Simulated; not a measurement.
## Run report: ScF3, geometry relaxation (part 1 of 2)

ScF3 (16 atoms in the cell), computed with DFT PBE, scalar-relativistic, plane waves, PAW, no spin polarisation.

The structure was made by a generator, so it may or may not be a known phase.

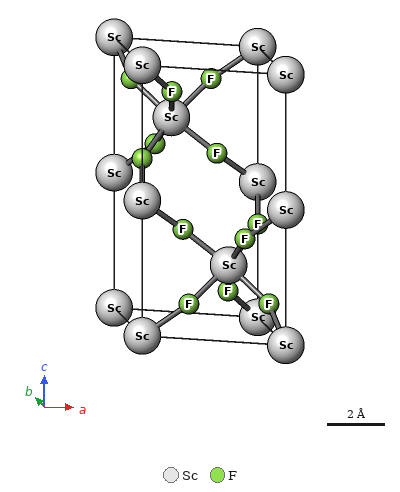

The input geometry (ball-and-stick view of the cell of the calculation, seen slightly off an axis).

### Input file
```yaml
crystal:
  lattice:
    - [5.3449555348, 0.0, 0.0]
    - [-2.6724777674, 4.6288672752, 0.0]
    - [0.0, 0.0, 9.6850235438]
  atoms:
    - { symbol: Sc, position: [0.0, 0.0, 0.5] }
    - { symbol: Sc, position: [0.0, 0.0, 0.0] }
    - { symbol: Sc, position: [0.6666666667, 0.3333333333, 0.25] }
    - { symbol: Sc, position: [0.3333333333, 0.6666666667, 0.75] }
    - { symbol: F, position: [0.9352257976, 0.6630131093, 0.3773217544] }
    - { symbol: F, position: [0.7277873117, 0.0647742024, 0.3773217544] }
    - { symbol: F, position: [0.3369868907, 0.2722126883, 0.3773217544] }
    - { symbol: F, position: [0.6630131093, 0.7277873117, 0.6226782456] }
    - { symbol: F, position: [0.2722126883, 0.9352257976, 0.6226782456] }
    - { symbol: F, position: [0.0647742024, 0.3369868907, 0.6226782456] }
    - { symbol: F, position: [0.7277873117, 0.6630131093, 0.1226782456] }
    - { symbol: F, position: [0.9352257976, 0.2722126883, 0.1226782456] }
    - { symbol: F, position: [0.3369868907, 0.0647742024, 0.1226782456] }
    - { symbol: F, position: [0.6630131093, 0.9352257976, 0.8773217544] }
    - { symbol: F, position: [0.0647742024, 0.7277873117, 0.8773217544] }
    - { symbol: F, position: [0.2722126883, 0.3369868907, 0.8773217544] }
basis:
  ecutwfc: 420
kpoints:
  mp_grid: { grid: [6, 6, 4] }
hamiltonian:
  xc: pbe
scf:
  occupations: { method: fixed }
output:
  forces: true
  stress: true
  eigenvalues: true
relax:
  adjacent_minimum: "off"
  f_tol: 0.001
  max_steps: 60
  cell: { stress_tol: 0.01 }
```

Launch command:
```bash
dft run input.yaml --threads 4 --pin off --max-ram 8192MiB --backend cpu --events-out ev --progress --plain --runs-dir out
```

### The program's output
```
Engine: dft, aarch64-unknown-linux-gnu
Pseudopotentials: kind: paw
Pseudopotential: Sc, paw, valence charge 11, recommended cutoff 420 eV (normal), Sc.paw
Pseudopotential: F, paw, valence charge 7, recommended cutoff 420 eV (normal), F.paw
Functional definition: PBE
  parameter kappa = 0.804
  parameter beta = 0.06672455060314922
  exchange = pbe_x(kappa = kappa, mu = beta*pi^2/3)
  correlation = pbe_c(beta = beta)
Crystal: 16 atoms, lattice volume = 239.618 Å³
Basis set: ecut = 420 eV, 4647 PW (Γ), exchange–correlation on 72×72×144 points (8 copies of the dense FFT grid, shifted against one another)
Bands: 80, of which v1, the nominal top of the filled ones, is band 64 counted from 1 (63 counted from 0)
Symmetry: 12 space group operations
Space group: P-31c (ITA 163), of the structure as read, at distance tolerance 6.2e-5 Å
k-points: 24 of 144
Non-local potential: Sc, projectors of the file, l = 0: 3, l = 1: 2, l = 2: 3, l = 3: 1
Non-local potential: F, projectors of the file, l = 0: 2, l = 1: 2, l = 2: 1
PAW form: soft (Blöchl's): semilocal exchange-correlation on the pseudo side does not see the compensation charge
PAW one-centre angular grid: Sc, 590 points (default); XC on 64 Gauss nodes
PAW one-centre angular grid: F, 110 points (default); XC on 64 Gauss nodes
Initial density: superposition of atomic densities (neutral atoms: chi_scale 0, normalization atom), corrected by the library's trained network
Initial wavefunctions: pseudopotential atomic-orbital guess
Functional: x = pbe(κ = 0.804, μ = 0.2195149727645171), c = pbe(β = 0.06672455060314922)
SCF iter   1: F=—  HF=-18273.394339 eV  |F-HF|=—  |Δ(HF+E_count)|=         —  Δρ=1.08e-3  dr2=9.60e-4  ethr=1.77e-3  ⟨swp⟩=3.2  Hψ=6364  notcnv=0  defer=235
preconditioner: auto → Resta (q_TF=auto, 2.458 Å⁻¹)  ε∞=3.4  [insulator: Δε(μ)=6.323 eV  Ē_g=16.884 eV  n_scr=66 (ndim 8)  ℏωp=26.3 eV  f_vac=0.232  ε∞_Penn≈3.4]
SCF iter   2: F=—  HF=-18273.395155 eV  |F-HF|=—  |Δ(HF+E_count)|=   8.16e-4  Δρ=5.59e-4  dr2=2.77e-4  ethr=7.50e-7  ⟨swp⟩=2.0  Hψ=3762  notcnv=0  defer=331
SCF iter   3: F=—  HF=-18273.395792 eV  |F-HF|=—  |Δ(HF+E_count)|=   6.37e-4  Δρ=2.24e-4  dr2=7.85e-5  ethr=2.16e-7  ⟨swp⟩=2.0  Hψ=2549  notcnv=0  defer=241
SCF iter   4: F=—  HF=-18273.395999 eV  |F-HF|=—  |Δ(HF+E_count)|=   2.07e-4  Δρ=3.91e-5  dr2=5.38e-6  ethr=6.13e-8  ⟨swp⟩=2.0  Hψ=2741  notcnv=0  defer=235
SCF iter   5: F=—  HF=-18273.396002 eV  |F-HF|=—  |Δ(HF+E_count)|=   2.87e-6  Δρ=1.39e-5  dr2=7.35e-7  ethr=4.21e-9  ⟨swp⟩=2.2  Hψ=2360  notcnv=0  defer=235
SCF iter   6: F=-18273.396002 eV  HF=-18273.396002 eV  |F-HF|=3.44e-8  |Δ(HF+E_count)|=   4.01e-7  Δρ=3.47e-6  dr2=3.32e-8  ethr=7.81e-11  ⟨swp⟩=9.7  Hψ=8616  notcnv=0
SCF 1 converged in 6 iterations: F = -18273.396002 eV  dr2 = 3.32e-8
  greatest PAW one-centre occupation: 0.998 electrons in one spin orbital (limit 2), on the Sc atom at site 1 (counted from 0), in its partial waves of l = 0
relax step   1: F+E_penalty+E_count = -18273.39600205 eV  Δ(F+E_penalty+E_count) = +0.000e0 eV  max|allowed force component| = 5.694e-3 eV/Å  Δτ_max = 0.0000 Å  P = -0.036 GPa  Ω = 239.618 Å³  (6 SCF iters, dr2 threshold 1.00e-7 eV, accepted)
Crystal: 16 atoms, lattice volume = 239.420 Å³
Initial density: handed on by an earlier stage of this run
Initial wavefunctions: those handed on with the density
iter 1 solved again at ethr=1.74e-8 eV; its pass at ethr=3.10e-3 eV (dr2=2.22e-5 eV) is discarded
SCF iter   1: F=—  HF=-18273.396608 eV  |F-HF|=—  |Δ(HF+E_count)|=         —  Δρ=1.39e-4  dr2=2.04e-5  ethr=1.74e-8  ⟨swp⟩=2.0  Hψ=6697  notcnv=0  defer=235
preconditioner: auto → Resta (q_TF=auto, 2.458 Å⁻¹)  ε∞=3.4  [insulator: Δε(μ)=6.323 eV  Ē_g=16.881 eV  n_scr=66 (ndim 8)  ℏωp=26.3 eV  f_vac=0.233  ε∞_Penn≈3.4]
SCF iter   2: F=—  HF=-18273.396477 eV  |F-HF|=—  |Δ(HF+E_count)|=   1.31e-4  Δρ=7.07e-5  dr2=4.98e-6  ethr=1.60e-8  ⟨swp⟩=2.2  Hψ=2518  notcnv=0  defer=235
SCF iter   3: F=—  HF=-18273.396823 eV  |F-HF|=—  |Δ(HF+E_count)|=   3.45e-4  Δρ=2.58e-5  dr2=9.57e-7  ethr=3.89e-9  ⟨swp⟩=2.0  Hψ=2836  notcnv=0  defer=235
SCF iter   4: F=—  HF=-18273.396823 eV  |F-HF|=—  |Δ(HF+E_count)|=   7.95e-8  Δρ=5.91e-6  dr2=8.89e-8  ethr=7.47e-10  ⟨swp⟩=2.0  Hψ=2560  notcnv=0  defer=235
SCF iter   5: F=-18273.396823 eV  HF=-18273.396823 eV  |F-HF|=4.51e-9  |Δ(HF+E_count)|=   3.30e-8  Δρ=1.45e-6  dr2=4.81e-9  ethr=4.50e-12  ⟨swp⟩=7.8  Hψ=9404  notcnv=0
SCF 2 converged in 5 iterations: F = -18273.396823 eV  dr2 = 4.81e-9
relax step   2: F+E_penalty+E_count = -18273.39682268 eV  Δ(F+E_penalty+E_count) = -8.206e-4 eV  max|allowed force component| = 3.791e-3 eV/Å  Δτ_max = 0.0016 Å  P = -0.004 GPa  Ω = 239.420 Å³  energy of the carried Pulay correction = +7.205e-4 eV  (5 SCF iters, dr2 threshold 5.76e-9 eV, accepted)
Crystal: 16 atoms, lattice volume = 238.981 Å³
iter 1 solved again at ethr=9.20e-8 eV; its pass at ethr=3.10e-3 eV (dr2=1.18e-4 eV) is discarded
SCF iter   1: F=—  HF=-18273.398336 eV  |F-HF|=—  |Δ(HF+E_count)|=         —  Δρ=3.96e-4  dr2=1.14e-4  ethr=9.20e-8  ⟨swp⟩=2.0  Hψ=6749  notcnv=0  defer=305
preconditioner: auto → Resta (q_TF=auto, 2.459 Å⁻¹)  ε∞=3.4  [insulator: Δε(μ)=6.327 eV  Ē_g=16.880 eV  n_scr=66 (ndim 8)  ℏωp=26.3 eV  f_vac=0.232  ε∞_Penn≈3.4]
SCF iter   2: F=—  HF=-18273.398338 eV  |F-HF|=—  |Δ(HF+E_count)|=   2.12e-6  Δρ=2.00e-4  dr2=2.96e-5  ethr=8.91e-8  ⟨swp⟩=2.5  Hψ=2370  notcnv=0  defer=235
SCF iter   3: F=—  HF=-18273.398198 eV  |F-HF|=—  |Δ(HF+E_count)|=   1.40e-4  Δρ=7.13e-5  dr2=6.80e-6  ethr=2.31e-8  ⟨swp⟩=2.0  Hψ=2837  notcnv=0  defer=235
SCF iter   4: F=—  HF=-18273.398538 eV  |F-HF|=—  |Δ(HF+E_count)|=   3.40e-4  Δρ=1.41e-5  dr2=4.32e-7  ethr=5.31e-9  ⟨swp⟩=2.0  Hψ=2609  notcnv=0  defer=235
SCF iter   5: F=—  HF=-18273.398538 eV  |F-HF|=—  |Δ(HF+E_count)|=   2.18e-7  Δρ=2.56e-6  dr2=1.41e-8  ethr=3.37e-10  ⟨swp⟩=2.0  Hψ=2549  notcnv=0  defer=235
SCF iter   6: F=—  HF=-18273.398538 eV  |F-HF|=—  |Δ(HF+E_count)|=   1.66e-8  Δρ=5.93e-7  dr2=1.05e-9  ethr=1.10e-11  ⟨swp⟩=2.1  Hψ=2598  notcnv=0  defer=235
SCF iter   7: F=-18273.398538 eV  HF=-18273.398538 eV  |F-HF|=7.64e-11  |Δ(HF+E_count)|=  8.48e-10  Δρ=1.81e-7  dr2=1.03e-10  ethr=1.00e-12  ⟨swp⟩=8.5  Hψ=8333  notcnv=0
SCF 3 converged in 7 iterations: F = -18273.398538 eV  dr2 = 1.03e-10
relax step   3: F+E_penalty+E_count = -18273.39853812 eV  Δ(F+E_penalty+E_count) = -1.715e-3 eV  max|allowed force component| = 2.200e-3 eV/Å  Δτ_max = 0.0047 Å  P = +0.014 GPa  Ω = 238.981 Å³  energy of the carried Pulay correction = +2.319e-3 eV  (7 SCF iters, dr2 threshold 8.98e-10 eV, accepted)
Crystal: 16 atoms, lattice volume = 238.982 Å³
iter 1 solved again at ethr=1.39e-9 eV; its pass at ethr=3.10e-3 eV (dr2=1.79e-6 eV) is discarded
SCF iter   1: F=—  HF=-18273.398700 eV  |F-HF|=—  |Δ(HF+E_count)|=         —  Δρ=4.66e-5  dr2=1.86e-6  ethr=1.39e-9  ⟨swp⟩=2.2  Hψ=6041  notcnv=0  defer=4
preconditioner: auto → Resta (q_TF=auto, 2.459 Å⁻¹)  ε∞=3.4  [insulator: Δε(μ)=6.330 eV  Ē_g=16.881 eV  n_scr=66 (ndim 8)  ℏωp=26.3 eV  f_vac=0.232  ε∞_Penn≈3.4]
SCF iter   2: F=—  HF=-18273.398541 eV  |F-HF|=—  |Δ(HF+E_count)|=   1.59e-4  Δρ=2.35e-5  dr2=4.59e-7  ethr=1.39e-9  ⟨swp⟩=2.0  Hψ=2585  notcnv=0  defer=4
SCF iter   3: F=—  HF=-18273.398541 eV  |F-HF|=—  |Δ(HF+E_count)|=   5.82e-8  Δρ=3.14e-6  dr2=2.31e-8  ethr=3.59e-10  ⟨swp⟩=2.8  Hψ=3360  notcnv=0  defer=4
SCF iter   4: F=—  HF=-18273.398541 eV  |F-HF|=—  |Δ(HF+E_count)|=   2.46e-9  Δρ=1.05e-6  dr2=2.81e-9  ethr=1.81e-11  ⟨swp⟩=2.7  Hψ=3411  notcnv=0  defer=4
SCF iter   5: F=—  HF=-18273.398541 eV  |F-HF|=—  |Δ(HF+E_count)|=  2.07e-10  Δρ=8.34e-7  dr2=1.21e-9  ethr=1.00e-12  ⟨swp⟩=8.6  Hψ=8652  notcnv=0
SCF iter   6: F=-18273.398541 eV  HF=-18273.398541 eV  |F-HF|=1.82e-11  |Δ(HF+E_count)|=  1.78e-10  Δρ=2.34e-7  dr2=1.21e-10  ethr=1.00e-12  ⟨swp⟩=4.0  Hψ=5755  notcnv=0
SCF 4 converged in 6 iterations: F = -18273.398541 eV  dr2 = 1.21e-10
relax step   4: F+E_penalty+E_count = -18273.39854111 eV  Δ(F+E_penalty+E_count) = -2.996e-6 eV  max|allowed force component| = 9.846e-5 eV/Å  Δτ_max = 0.0005 Å  P = -0.002 GPa  Ω = 238.982 Å³  energy of the carried Pulay correction = +2.316e-3 eV  (6 SCF iters, dr2 threshold 5.95e-10 eV, accepted)
Initial wavefunctions: pseudopotential atomic-orbital guess (no wavefunctions were taken with the density)
iter 1 solved again at ethr=8.71e-10 eV; its pass at ethr=3.10e-3 eV (dr2=1.11e-6 eV) is discarded
SCF iter   1: F=—  HF=-18273.396376 eV  |F-HF|=—  |Δ(HF+E_count)|=         —  Δρ=2.84e-5  dr2=2.78e-7  ethr=8.71e-10  ⟨swp⟩=4.0  Hψ=11810  notcnv=0  defer=328
preconditioner: auto → Resta (q_TF=auto, 2.459 Å⁻¹)  ε∞=3.4  [insulator: Δε(μ)=6.330 eV  Ē_g=16.886 eV  n_scr=66 (ndim 8)  ℏωp=26.3 eV  f_vac=0.232  ε∞_Penn≈3.4]
SCF iter   2: F=—  HF=-18273.396218 eV  |F-HF|=—  |Δ(HF+E_count)|=   1.58e-4  Δρ=1.25e-5  dr2=8.06e-8  ethr=2.17e-10  ⟨swp⟩=2.0  Hψ=3124  notcnv=0  defer=328
SCF iter   3: F=—  HF=-18273.396218 eV  |F-HF|=—  |Δ(HF+E_count)|=   5.08e-8  Δρ=5.51e-6  dr2=8.80e-9  ethr=6.29e-11  ⟨swp⟩=2.0  Hψ=2184  notcnv=0  defer=328
SCF iter   4: F=—  HF=-18273.396218 eV  |F-HF|=—  |Δ(HF+E_count)|=   1.33e-8  Δρ=2.44e-7  dr2=5.29e-11  ethr=6.88e-12  ⟨swp⟩=2.0  Hψ=2829  notcnv=0  defer=328
SCF iter   5: F=-18273.396218 eV  HF=-18273.396218 eV  |F-HF|=3.64e-12  |Δ(HF+E_count)|=  6.18e-11  Δρ=4.45e-8  dr2=3.41e-12  ethr=1.00e-12  ⟨swp⟩=11.7  Hψ=9480  notcnv=0
SCF 5 converged in 5 iterations: F = -18273.396218 eV  dr2 = 3.41e-12
  greatest PAW one-centre occupation: 0.998 electrons in one spin orbital (limit 2), on the Sc atom at site 0 (counted from 0), in its partial waves of l = 0
relax step   5: F+E_penalty+E_count = -18273.39621802 eV  Δ(F+E_penalty+E_count) = +2.323e-3 eV  max|allowed force component| = 1.122e-4 eV/Å  Δτ_max = 0.0000 Å  P = -0.023 GPa  Ω = 238.982 Å³  stress off target by 2.79e-2 GPa  SCF on the basis re-selected at this cell (its energy is not comparable with the rows above)  (5 SCF iters)
basis re-selected at this cell: Δ(F+E_penalty+E_count) = +2.323e-3 eV, ΔP = -0.021 GPa vs the last step (what re-selecting the basis moved, of the pressure what is left beyond the Pulay correction that the steps carried, after the strain that the cell walked since its last selection, with what the two solves' SCF thresholds leave and, on support functions, any second-order correction that the steps lacked; it is no measure of the basis error at this ecutwfc). This SCF's stress stands 2.79e-2 GPa from its target on what of the cell is left free (relax.cell.stress_tol is 1.00e-2 GPa) and its largest allowed force component is 1.12e-4 eV/Å (relax.f_tol is 1.00e-3 eV/Å): not within both, so this SCF does not close the relaxation
Crystal: 16 atoms, lattice volume = 238.832 Å³
iter 1 solved again at ethr=9.13e-9 eV; its pass at ethr=3.10e-3 eV (dr2=1.17e-5 eV) is discarded
SCF iter   1: F=—  HF=-18273.396593 eV  |F-HF|=—  |Δ(HF+E_count)|=         —  Δρ=1.01e-4  dr2=1.02e-5  ethr=9.13e-9  ⟨swp⟩=2.0  Hψ=6697  notcnv=0  defer=235
preconditioner: auto → Resta (q_TF=auto, 2.459 Å⁻¹)  ε∞=3.4  [insulator: Δε(μ)=6.331 eV  Ē_g=16.881 eV  n_scr=66 (ndim 8)  ℏωp=26.3 eV  f_vac=0.231  ε∞_Penn≈3.4]
SCF iter   2: F=—  HF=-18273.396776 eV  |F-HF|=—  |Δ(HF+E_count)|=   1.83e-4  Δρ=5.12e-5  dr2=2.58e-6  ethr=7.93e-9  ⟨swp⟩=2.0  Hψ=2366  notcnv=0  defer=235
SCF iter   3: F=—  HF=-18273.396777 eV  |F-HF|=—  |Δ(HF+E_count)|=   2.73e-7  Δρ=1.95e-5  dr2=5.50e-7  ethr=2.02e-9  ⟨swp⟩=2.0  Hψ=2837  notcnv=0  defer=235
SCF iter   4: F=—  HF=-18273.396776 eV  |F-HF|=—  |Δ(HF+E_count)|=   6.23e-8  Δρ=4.01e-6  dr2=4.13e-8  ethr=4.30e-10  ⟨swp⟩=2.0  Hψ=2544  notcnv=0  defer=235
SCF iter   5: F=-18273.396777 eV  HF=-18273.396777 eV  |F-HF|=1.93e-9  |Δ(HF+E_count)|=   1.87e-8  Δρ=9.51e-7  dr2=1.77e-9  ethr=1.52e-12  ⟨swp⟩=6.5  Hψ=9476  notcnv=0
SCF 6 converged in 5 iterations: F = -18273.396777 eV  dr2 = 1.77e-9
relax step   6: F+E_penalty+E_count = -18273.39677651 eV  Δ(F+E_penalty+E_count) = -5.585e-4 eV  max|allowed force component| = 1.452e-4 eV/Å  Δτ_max = 0.0011 Å  P = -0.003 GPa  Ω = 238.832 Å³  energy of the carried Pulay correction = +5.431e-4 eV  (5 SCF iters, dr2 threshold 1.94e-9 eV, accepted)
iter 1 solved again at ethr=1.20e-9 eV; its pass at ethr=3.10e-3 eV (dr2=1.53e-6 eV) is discarded
SCF iter   1: F=—  HF=-18273.396396 eV  |F-HF|=—  |Δ(HF+E_count)|=         —  Δρ=6.77e-6  dr2=1.75e-8  ethr=1.20e-9  ⟨swp⟩=3.7  Hψ=11715  notcnv=0  defer=328
preconditioner: auto → Resta (q_TF=auto, 2.459 Å⁻¹)  ε∞=3.4  [insulator: Δε(μ)=6.332 eV  Ē_g=16.887 eV  n_scr=66 (ndim 8)  ℏωp=26.3 eV  f_vac=0.231  ε∞_Penn≈3.4]
SCF iter   2: F=—  HF=-18273.396234 eV  |F-HF|=—  |Δ(HF+E_count)|=   1.63e-4  Δρ=3.07e-6  dr2=4.76e-9  ethr=1.37e-11  ⟨swp⟩=3.0  Hψ=3611  notcnv=0  defer=328
SCF iter   3: F=—  HF=-18273.396234 eV  |F-HF|=—  |Δ(HF+E_count)|=   6.86e-9  Δρ=1.04e-6  dr2=6.71e-10  ethr=3.72e-12  ⟨swp⟩=2.0  Hψ=2411  notcnv=0  defer=328
SCF iter   4: F=—  HF=-18273.396234 eV  |F-HF|=—  |Δ(HF+E_count)|=  4.69e-10  Δρ=1.54e-7  dr2=6.98e-11  ethr=1.00e-12  ⟨swp⟩=2.0  Hψ=2409  notcnv=0  defer=328
SCF iter   5: F=—  HF=-18273.396234 eV  |F-HF|=—  |Δ(HF+E_count)|=  8.73e-11  Δρ=6.74e-8  dr2=1.28e-11  ethr=1.00e-12  ⟨swp⟩=1.0  Hψ=1685  notcnv=0  defer=328
SCF iter   6: F=-18273.396234 eV  HF=-18273.396234 eV  |F-HF|=7.28e-12  |Δ(HF+E_count)|=  3.64e-12  Δρ=1.58e-8  dr2=6.35e-13  ethr=1.00e-12  ⟨swp⟩=11.5  Hψ=8873  notcnv=0
SCF 7 converged in 6 iterations: F = -18273.396234 eV  dr2 = 6.35e-13
relax step   7: F+E_penalty+E_count = -18273.39623368 eV  Δ(F+E_penalty+E_count) = +5.428e-4 eV  max|allowed force component| = 1.380e-4 eV/Å  Δτ_max = 0.0000 Å  P = -0.006 GPa  Ω = 238.832 Å³  stress off target by 7.55e-3 GPa  SCF on the basis re-selected at this cell (its energy is not comparable with the rows above)  (6 SCF iters)
```

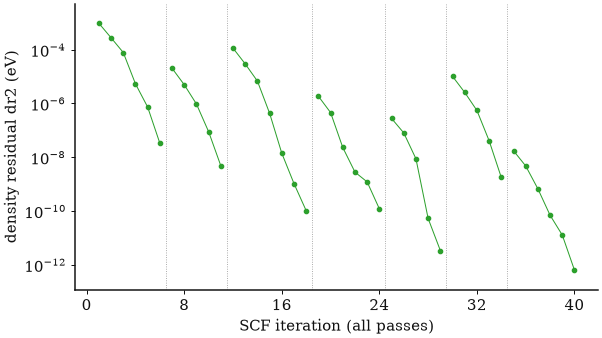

Convergence of the self-consistent field: density residual dr2 against the SCF iteration. The dotted lines part the SCF passes of the relaxation: geometry steps, rejected trials and re-solves on a re-selected basis. The 7 passes take 5 to 7 iterations each, 40 in all.

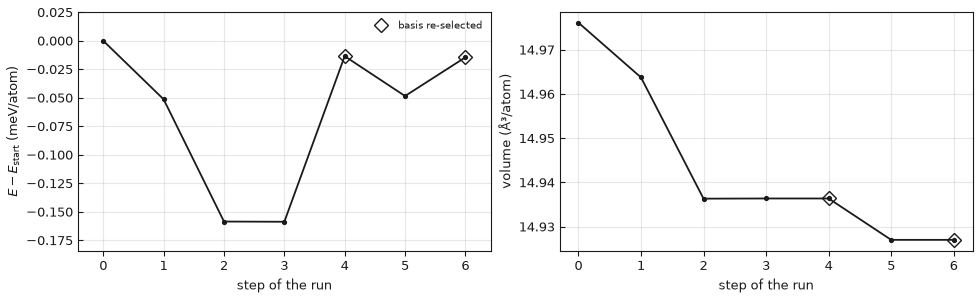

Progress of the relaxation, step by step (the first geometry is step 0 here and step 1 in the log). The energy falls by next to nothing (0.0 meV per atom) in 4 geometry steps. Largest force component: 0.0057 eV/Å at the start, 0.00014 eV/Å at the end. The pressure goes from −0.04 to −0.01 GPa. 1 further SCF at an unchanged geometry re-selected the plane-wave basis for the new cell. The largest moves relative to the cell, 0.008 Å, are those of 12 atoms (F5, F6, F7, F8 and others). Sc stays in place. The energy change given includes the shifts at the re-selections in mid-walk, which come without any move. A last SCF at the same geometry on a re-selected plane-wave basis shifts the energy by +0.0 meV per atom. (Atoms are counted from 1 in the order of the input.)

```
basis re-selected at this cell: Δ(F+E_penalty+E_count) = +5.428e-4 eV, ΔP = -0.003 GPa vs the last step (what re-selecting the basis moved, of the pressure what is left beyond the Pulay correction that the steps carried, after the strain that the cell walked since its last selection, with what the two solves' SCF thresholds leave and, on support functions, any second-order correction that the steps lacked; it is no measure of the basis error at this ecutwfc). This SCF's stress stands 7.55e-3 GPa from its target on what of the cell is left free (relax.cell.stress_tol is 1.00e-2 GPa) and its largest allowed force component is 1.38e-4 eV/Å (relax.f_tol is 1.00e-3 eV/Å): within both
SCF converged after 6 iterations
Free energy (F): -18273.396234 eV
Harris-Foulkes:  -18273.396234 eV  (|F-HF|=7.28e-12)
Internal energy: -18273.396234 eV  (E = F + TS)
E sigma→0 (E₀):  -18273.396234 eV
Fermi energy:    0.503004 eV
--- Per-component energies (eV) ---
  E_band       = -1459.249579
  E_kinetic    = 3523.540604
  E_local      = -12358.711109  (includes V_loc(G=0)·N_el)
  E_nonlocal   = 1186.798748
  E_hartree    = 4591.370948
  E_xc         = -1379.975257
  E_vxc        = -1750.102053  (∫ρ·V_xc dr)
  E_paw        = -6220.091665  (= ΣΔE_a)
  E_vpaw       = -1243.542755  (= ΣTr[D̂ρ^β])
  E_aug_tail   = 0.025115  (compensation charges beyond the density's cutoff)
  E_ewald      = -7616.353618
  E_smearing   = -0.000000  (= −TS)
  E_closure    = -0.000000  (closes the sum)
  Σ components = -18273.396234   (vs F -18273.396234, Δ=0.00e0)
```

Time and hardware: the PBE cell relaxation behind this (16 atoms in its input) needed 60 s on 4 threads of Arm Neoverse V1, with a peak memory of 0.93 GiB. The host was shared, and the program was a development build.
